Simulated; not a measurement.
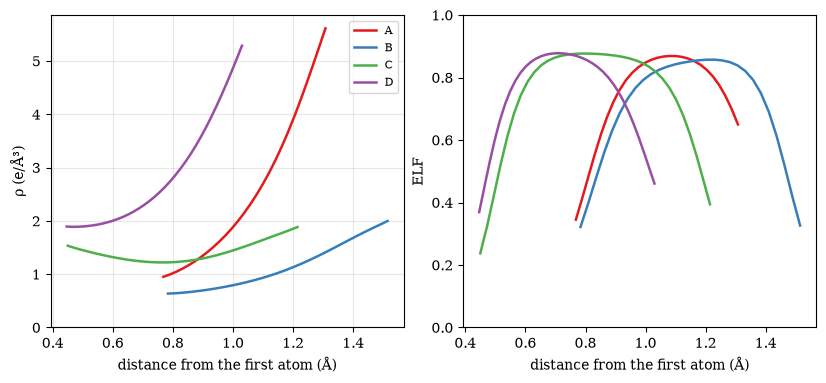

The picture shows: CH2Cl2OSi. Total electron density and ELF along straight lines between neighbouring atoms. The curves leave out the atomic cores.

Geometry: PBE0-D4/def2-TZVP.

The calculation used RKS PBE0-D4/def2-TZVPP.

```xyz
7

Cl   -0.3967   -1.9463    0.8217
C     0.6490   -0.5108    0.5349
O     0.0572    0.4627   -0.2305
Si   -1.4497    0.5243   -0.9245
Cl   -1.2319    2.4053   -1.8057
H     0.8911   -0.1162    1.5210
H     1.5422   -0.8869    0.0373
```

Q: Which curve belongs to which contact (C–Cl, C–O, Si–Cl and Si–O)? The first atom named is at distance zero.

A: Curve A: Si–O (1.66 Å): ρ is about 1.1 e/Å³ halfway; the ELF peaks at about 0.85 between the atoms, as expected for a shared but strongly polarised pair. Curve B: Si–Cl (2.09 Å): ρ is about 0.85 e/Å³ halfway; the ELF peaks at about 0.85 between the atoms: a polar covalent bond. Curve C: C–Cl (1.80 Å): ρ at the midpoint is about 1.3 e/Å³; the ELF peaks at about 0.90 between the atoms; a covalent bond. Curve D: C–O (1.37 Å): ρ at the midpoint is about 2.2 e/Å³, with its minimum of 1.9 e/Å³ about 0.5 Å from C; the ELF peaks at about 0.90 between the atoms: a shared but strongly polarised pair.

Cost: the PBE0-D4/def2-TZVPP single point behind this (7 atoms in its input) took 4.7 s of wall time on 2 threads of Arm Neoverse V1. Launch command: `dft run in.yaml --threads 2 --pin off --events-out ev --progress --plain --max-ram 4352MiB`. The host was shared with other jobs. The program was a development build.
